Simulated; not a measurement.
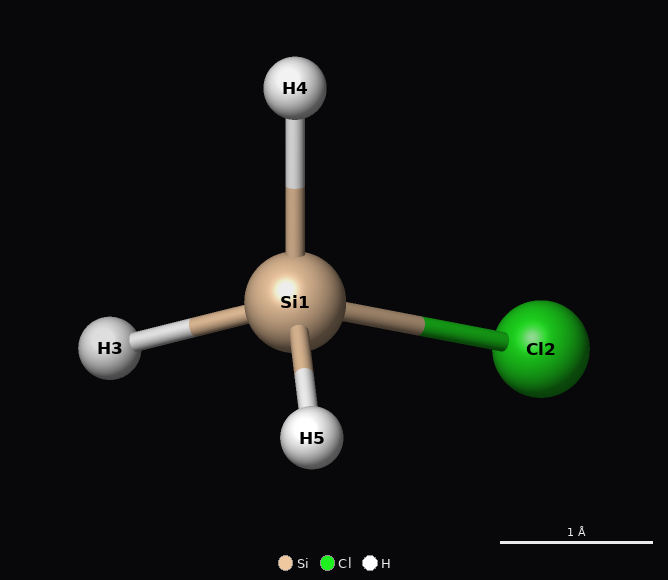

Orthographic view with a scale bar. The geometry was computed by an optimisation with PBE0-D4/def2-TZVP. No frequency run is at hand to confirm it as a minimum.

Write Cartesian coordinates in Å in the frame of the picture: x to the right, y up, z towards the viewer, origin at the mean of the atomic positions.

```xyz
5
ClH3Si
Si  -0.10   0.02   0.08
Cl   1.53  -0.29  -1.14
H   -1.33  -0.29  -0.69
H   -0.10   1.44   0.51
H    0.01  -0.88   1.25
```

Time and hardware: the PBE0-D4/def2-TZVP relaxation behind this took 13 s (wall time) on one NVIDIA H100 GPU, with 2 threads (processor not recorded). Shared GPU; development build.
